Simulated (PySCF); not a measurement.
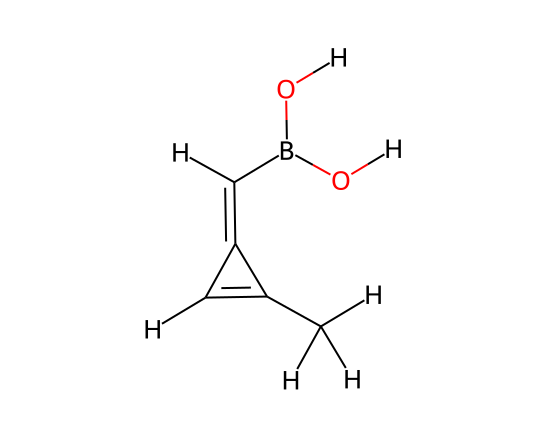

The geometry was computed by an optimisation with GFN2-xTB. No frequency run is at hand to confirm it as a minimum. Level of theory: B3LYP/pcJ-1, gas phase (PySCF 2.14.0).

### Estimate the HOMO energy (Kohn–Sham orbital).

−5.75 eV.

### Give the dipole moment at this level.

2.01 D.

### Give the HOMO–LUMO gap at this level.

5.32 eV.

The geometry is semi-empirical. Around B such bond lengths and angles can be off by a tenth of an ångström or more and by several degrees, and values that hang on the shape move with them.

The B3LYP/pcJ-1 indirect spin-spin coupling run behind this (15 atoms in its input) took 2 min of wall time on one thread of Arm Neoverse N1, with a peak memory of 1.1 GiB. The host was shared, so the time is rough.
